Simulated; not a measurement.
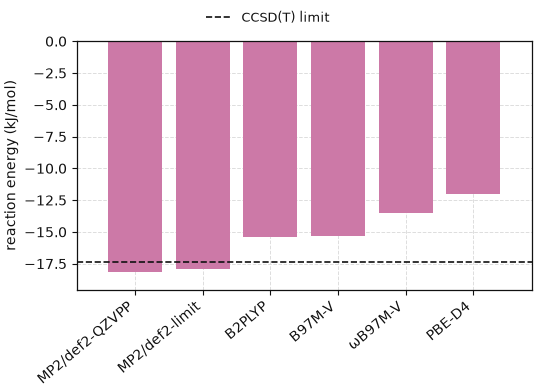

Electronic reaction energy of BSiN₂H₇O (NB(N)O[SiH3]) + C₃H₉AlO (C[CH2][Al]([CH3])[OH]) → CH₈BNOSi (CB(N)O[SiH3]) + C₂H₈AlNO (C[CH2][Al]([NH2])[OH]) (SMILES in brackets) at several levels (functionals in def2-TZVPP unless a basis is named), isolated molecules at PBE0-D4 triple-zeta geometries, minima by their frequencies, no zero-point or thermal terms. The line is frozen-core CCSD(T) at the basis limit (MP2 extrapolated from triple and quadruple zeta, plus CCSD(T) less MP2 in a smaller set). B2PLYP holds a correlation term that converges slowly with the basis, so part of the distance to the limit is basis error. No dispersion term is added to B2PLYP. The distance of MP2/def2-QZVPP to the limit includes basis error.

Which level comes closest to the line (CCSD(T) limit), and which misses most?

Closest MP2/def2-limit (−17.9 kJ/mol), against −17.4 kJ/mol; farthest PBE-D4 (−12.0 kJ/mol).

Give the values.

| level | kJ/mol | less CCSD(T) limit |
| --- | --- | --- |
| MP2/def2-QZVPP | −18.1 | −0.7 |
| MP2/def2-limit | −17.9 | −0.6 |
| B2PLYP | −15.4 | 2.0 |
| B97M-V | −15.3 | 2.1 |
| ωB97M-V | −13.5 | 3.9 |
| PBE-D4 | −12.0 | 5.4 |
| CCSD(T) limit | −17.4 | 0.0 |

Known limits of this run: one conformer of each flexible molecule.
